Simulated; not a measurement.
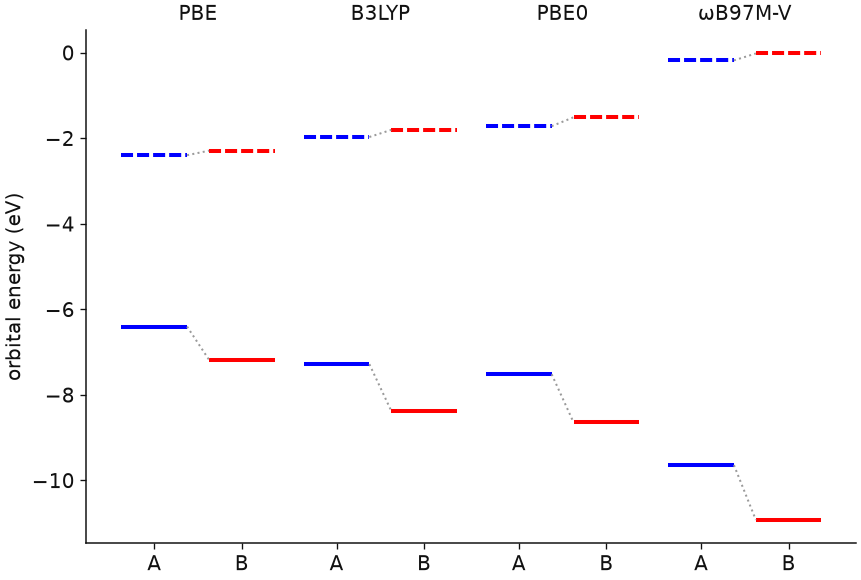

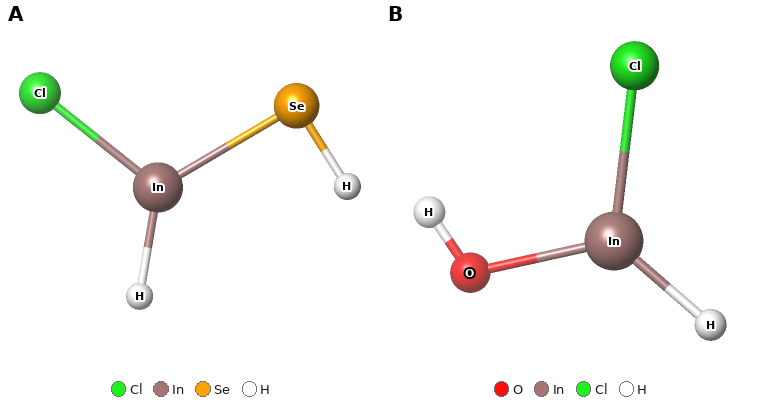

One change: A, InH₂SeCl (SMILES [Cl][InH][SeH]), becomes B, InH₂OCl (SMILES [OH][InH][Cl]). SeH on In is replaced by OH. HOMO (solid) and LUMO (dashed) computed in def2-TZVPP at PBE0-D4/def2-TZVP geometries, both minima by their frequencies, gas phase.

### What does the change do to HOMO and LUMO?

PBE: the HOMO falls by 0.77 eV, the LUMO rises by 0.11 eV, and the separation goes from 4.01 to 4.89 eV. B3LYP: the HOMO falls by 1.09 eV, the LUMO rises by 0.17 eV, and the separation goes from 5.31 to 6.57 eV. PBE0: the HOMO falls by 1.13 eV, the LUMO rises by 0.21 eV, and the separation goes from 5.80 to 7.13 eV. ωB97M-V: the HOMO falls by 1.28 eV, the LUMO rises by 0.16 eV, and the separation goes from 9.46 to 10.91 eV.

### Do the functionals agree on the effect?

They agree on the direction for both levels; the HOMO shift lies between −1.28 and −0.77 eV and the LUMO shift between 0.11 and 0.21 eV, while the separations themselves differ by up to 6.0 eV between functionals.

Known limits of this run: core potentials past krypton; spin-orbit coupling is left out, and with In it can shift these values.
